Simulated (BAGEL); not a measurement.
# BH2ClO2 (SMILES OB(O)Cl): a chain of runs

Wanted: a structure relaxation (HF/pcseg-0), then a structure relaxation (HF/pcseg-1), then a structure relaxation (HF/aug-pcseg-1), then a structure relaxation (HF/pcseg-2) of BH2ClO2. 

The calculation is run with BAGEL 1.2.2.

4 further runs of the same task are left out: 4 set aside as unsound or not needed.

**1. The molecule**

The species is BH2ClO2 (6 atoms), meant as a singlet with charge 0. As SMILES, `OB(O)Cl`. Geometry: relaxed at PBE0-D4/def2-TZVP. This is one conformer, not always the lowest. The run starts from this shape.

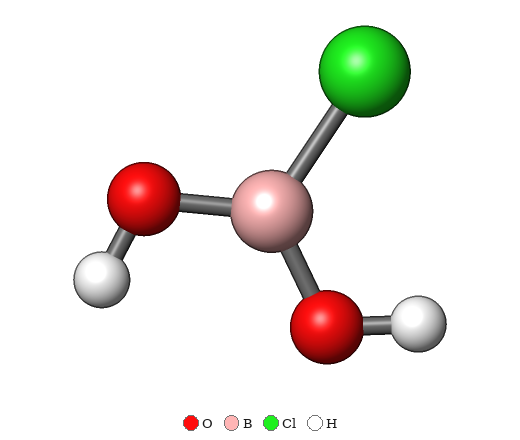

The structure, seen from a chosen angle (oxygen red, boron pink, chlorine green, hydrogen white).

**2. A geometry optimisation at HF/pcseg-0 (density fitting with tzvpp-jkfit, property bond length) (run 1)**

job.json reads:

```json
{ "bagel": [

{
  "title": "molecule",
  "basis": "pcseg-0.json",
  "df_basis": "tzvpp-jkfit",
  "angstrom": true,
  "geometry": [
    { "atom": "O", "xyz": [    0.157800,    1.025400,   -0.442100 ] },
    { "atom": "B", "xyz": [   -0.128000,   -0.227600,   -0.007300 ] },
    { "atom": "O", "xyz": [    0.609200,   -0.813900,    0.958100 ] },
    { "atom": "Cl", "xyz": [   -1.481400,   -1.141400,   -0.691700 ] },
    { "atom": "H", "xyz": [   -0.434400,    1.336500,   -1.130000 ] },
    { "atom": "H", "xyz": [    1.319000,   -0.243000,    1.267000 ] }
  ]
},
{
  "title": "optimize",
  "redundant": true,
  "maxiter": 40,
  "method": [
    { "title": "hf" }
  ]
}

]}
```

The basis set pcseg-0 is read from a file made from the Basis Set Exchange's data (not shown).

Started as:

```
$ BAGEL_NUM_THREADS=1 BAGEL job.json > job.out
```

Log:

```text
* using 1 threads per process

  ===============================================================
  ===============================================================

  *** Geometry ***

[... 46 lines left out ...]
    * SCF iteration converged.
[... 1 line left out ...]
    * Permanent dipole moment:
[... 30 lines left out ...]
  === Convergence status ===
[... 1 line left out ...]
                         Maximum     Tolerance   Converged?
[... 13 lines left out ...]
  *** Geometry ***

  { "atom" : "O", "xyz" : [      0.321622,      1.992538,     -0.844918 ] },
  { "atom" : "B", "xyz" : [     -0.212184,     -0.408506,      0.000378 ] },
  { "atom" : "O", "xyz" : [      1.200678,     -1.531787,      1.850095 ] },
  { "atom" : "Cl", "xyz" : [     -2.861135,     -2.199840,     -1.337480 ] },
  { "atom" : "H", "xyz" : [     -0.632105,      2.853202,     -2.149230 ] },
  { "atom" : "H", "xyz" : [      2.621031,     -0.653947,      2.612685 ] },

    * METHOD: OPTIMIZE                             5.21

  ===============================================================
```

Wall time 5.7 s (1 thread of Arm Neoverse V2, shared host); peak memory 0.094 GiB.

The path in brief:

| step | energy from the first frame kept (eV) | largest force (eV/Å) |
| --- | --- | --- |
| 0 | 0.0000 | 1.4514 |
| 1 | -0.0952 | 1.0047 |
| 2 | -0.1564 | 0.7549 |
| 3 | -0.1804 | 0.5378 |
| 4 | -0.1900 | 0.1506 |
| 5 | -0.1916 | 0.0982 |
| 6 | -0.1923 | 0.0333 |
| 7 | -0.1923 | 0.0156 |

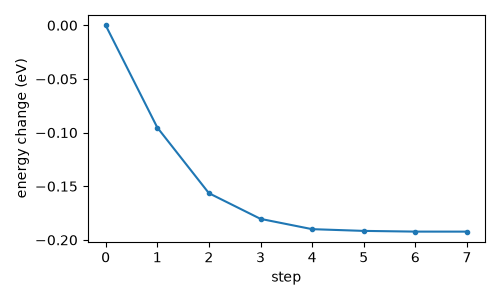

Energy along the run.

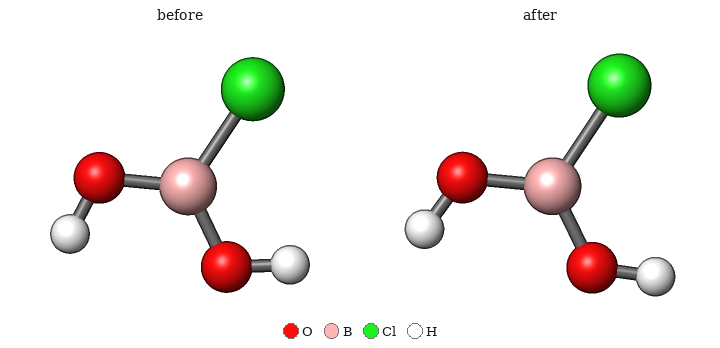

Before and after, at one scale.

After the run. Bond lengths: O1–B2 1.376 Å, B2–O3 1.368 Å, B2–Cl4 1.834 Å, O1–H5 0.969 Å, O3–H6 0.971 Å. Angles: O1–B2–O3 121.4°, O1–B2–Cl4 120.6°, O3–B2–Cl4 118.0°, B2–O1–H5 124.0°, B2–O3–H6 120.8°.

**3. A geometry optimisation at HF/pcseg-1 (density fitting with tzvpp-jkfit, property bond length) (run 2)**

calc.json reads:

```json
{ "bagel" : [

{
  "title" : "molecule",
  "basis" : "pcseg-1.json",
  "df_basis" : "tzvpp-jkfit",
  "angstrom" : true,
  "geometry" : [
    { "atom" : "O", "xyz" : [       0.157800,       1.025400,      -0.442100 ] },
    { "atom" : "B", "xyz" : [      -0.128000,      -0.227600,      -0.007300 ] },
    { "atom" : "O", "xyz" : [       0.609200,      -0.813900,       0.958100 ] },
    { "atom" : "Cl", "xyz" : [      -1.481400,      -1.141400,      -0.691700 ] },
    { "atom" : "H", "xyz" : [      -0.434400,       1.336500,      -1.130000 ] },
    { "atom" : "H", "xyz" : [       1.319000,      -0.243000,       1.267000 ] }
  ]
},

{
  "title" : "optimize",
  "opttype" : "energy",
  "redundant" : true,
  "maxiter" : 40,
  "method" : [
    {
      "title" : "hf"
    }
  ]
}

]}
```

The basis set pcseg-1 is read from a file made from the Basis Set Exchange's data (not shown).

Started as:

```
$ BAGEL_NUM_THREADS=1 BAGEL calc.json > calc.out
```

Log:

```text
* using 1 threads per process

  ===============================================================
  ===============================================================

  *** Geometry ***

[... 46 lines left out ...]
    * SCF iteration converged.
[... 1 line left out ...]
    * Permanent dipole moment:
[... 30 lines left out ...]
  === Convergence status ===
[... 1 line left out ...]
                         Maximum     Tolerance   Converged?
[... 15 lines left out ...]
  *** Geometry ***

  { "atom" : "O", "xyz" : [      0.291313,      1.921612,     -0.832664 ] },
  { "atom" : "B", "xyz" : [     -0.230155,     -0.424347,     -0.006681 ] },
  { "atom" : "O", "xyz" : [      1.156790,     -1.511353,      1.800890 ] },
  { "atom" : "Cl", "xyz" : [     -2.804095,     -2.164829,     -1.306909 ] },
  { "atom" : "H", "xyz" : [     -0.782404,      2.550784,     -2.115506 ] },
  { "atom" : "H", "xyz" : [      2.485062,     -0.463575,      2.390166 ] },

    * METHOD: OPTIMIZE                             9.39

  ===============================================================
```

Wall time 9.9 s (1 thread of Arm Neoverse V2, shared host); peak memory 0.13 GiB.

Steps, from the record of the run:

| step | energy from the first frame kept (eV) | largest force (eV/Å) |
| --- | --- | --- |
| 0 | 0.0000 | 0.8550 |
| 1 | -0.0138 | 0.4867 |
| 2 | -0.0188 | 0.1881 |
| 3 | -0.0165 | 0.2769 |
| 4 | -0.0208 | 0.0710 |
| 5 | -0.0209 | 0.0343 |
| 6 | -0.0209 | 0.0182 |

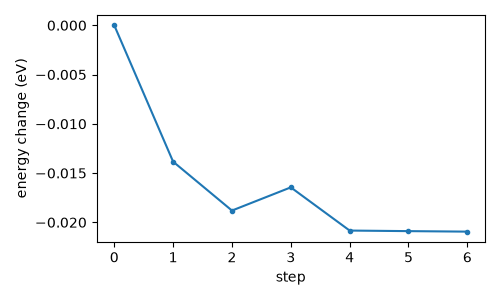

Energy along the run.

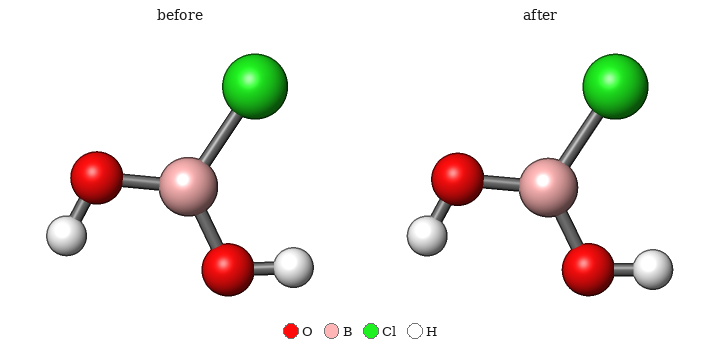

Before and after, at one scale.

After the run. Bond lengths: O1–B2 1.345 Å, B2–O3 1.336 Å, B2–Cl4 1.782 Å, O1–H5 0.946 Å, O3–H6 0.948 Å. Angles: O1–B2–O3 121.2°, O1–B2–Cl4 120.6°, O3–B2–Cl4 118.3°, B2–O1–H5 115.8°, B2–O3–H6 113.0°.

Run 3 isn't shown in full; the table further down has it.

**4. A geometry optimisation at HF/pcseg-2 (density fitting with tzvpp-jkfit, property bond length) (run 4)**

job.json reads:

```json
{ "bagel": [

{
  "title": "molecule",
  "basis": "pcseg-2.json",
  "df_basis": "tzvpp-jkfit",
  "angstrom": true,
  "geometry": [
    { "atom": "O", "xyz": [       0.157800,       1.025400,      -0.442100 ] },
    { "atom": "B", "xyz": [      -0.128000,      -0.227600,      -0.007300 ] },
    { "atom": "O", "xyz": [       0.609200,      -0.813900,       0.958100 ] },
    { "atom": "Cl", "xyz": [      -1.481400,      -1.141400,      -0.691700 ] },
    { "atom": "H", "xyz": [      -0.434400,       1.336500,      -1.130000 ] },
    { "atom": "H", "xyz": [       1.319000,      -0.243000,       1.267000 ] }
  ]
},

{
  "title": "optimize",
  "opttype": "energy",
  "redundant": true,
  "maxiter": 40,
  "method": [
    {
      "title": "hf"
    }
  ]
}

]}
```

The basis set pcseg-2 is read from a file made from the Basis Set Exchange's data (not shown).

Started as:

```
$ BAGEL_NUM_THREADS=1 BAGEL job.json > job.out
```

Log:

```text
* using 1 threads per process

  ===============================================================
  ===============================================================

  *** Geometry ***

[... 46 lines left out ...]
    * SCF iteration converged.
[... 1 line left out ...]
    * Permanent dipole moment:
[... 30 lines left out ...]
  === Convergence status ===
[... 1 line left out ...]
                         Maximum     Tolerance   Converged?
[... 15 lines left out ...]
  *** Geometry ***

  { "atom" : "O", "xyz" : [      0.291164,      1.921262,     -0.832604 ] },
  { "atom" : "B", "xyz" : [     -0.229466,     -0.422584,     -0.007042 ] },
  { "atom" : "O", "xyz" : [      1.154141,     -1.514447,      1.799931 ] },
  { "atom" : "Cl", "xyz" : [     -2.803399,     -2.161689,     -1.307841 ] },
  { "atom" : "H", "xyz" : [     -0.771265,      2.550413,     -2.105461 ] },
  { "atom" : "H", "xyz" : [      2.481036,     -0.497854,      2.404948 ] },

    * METHOD: OPTIMIZE                            25.78

  ===============================================================
```

Wall time 26 s (1 thread of Arm Neoverse V2, shared host); peak memory 0.38 GiB.

Steps, from the record of the run:

```
step  energy from the first frame kept (eV)  largest force (eV/Å)
   0                                 0.0000                1.2043
   1                                -0.0256                0.6373
   2                                -0.0335                0.1967
   3                                -0.0345                0.1499
   4                                -0.0367                0.0532
   5                                -0.0368                0.0290
   6                                -0.0368                0.0162
```

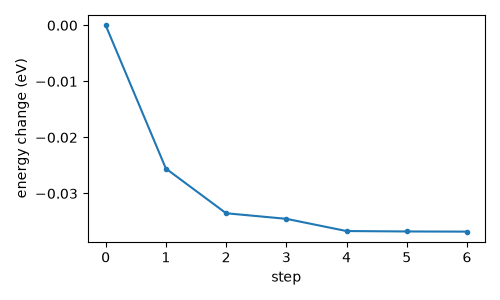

Energy along the run.

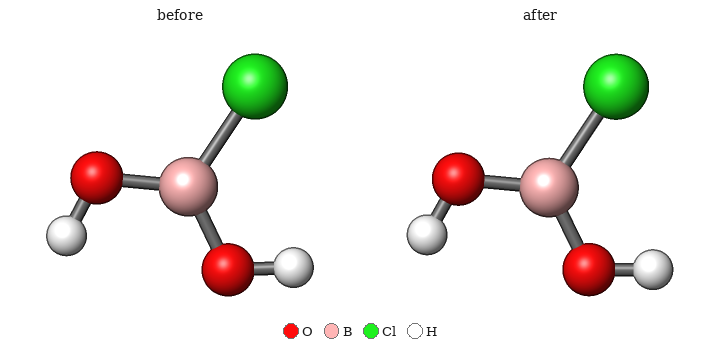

Before and after, at one scale.

After the run. Bond lengths: O1–B2 1.344 Å, B2–O3 1.336 Å, B2–Cl4 1.782 Å, O1–H5 0.938 Å, O3–H6 0.941 Å. Angles: O1–B2–O3 121.3°, O1–B2–Cl4 120.5°, O3–B2–Cl4 118.2°, B2–O1–H5 116.0°, B2–O3–H6 113.9°.

**5. Overview of the runs**

```csv
run,level,energy (Eh),wall time
1,"HF/pcseg-0 (density fitting with tzvpp-jkfit, property bond length)",-634.135596,5.7 s
2,"HF/pcseg-1 (density fitting with tzvpp-jkfit, property bond length)",-635.156354,9.9 s
3,"HF/aug-pcseg-1 (density fitting with tzvpp-jkfit, property bond length)",-635.172614,16 s
4,"HF/pcseg-2 (density fitting with tzvpp-jkfit, property bond length)",-635.323745,26 s
```

Convergence of the total energy of singlet BH2ClO2 with the basis set, against the last point:

| basis set | from the last (mEh) | wall time |
| --- | --- | --- |
| pcseg-0 | +1188.149 | 5.7 s |
| pcseg-1 | +167.391 | 9.9 s |
| aug-pcseg-1 | +151.131 | 16 s |
| pcseg-2 | +0.000 | 26 s |

**6. Summary of results**

| quantity | value |
| --- | --- |
| run 4, HF/pcseg-2: total energy at the end | -635.32374 Eh |

What this shows: Over the runs the total energy spans 32.331 eV. All runs together took 58 s, the longest 26 s.
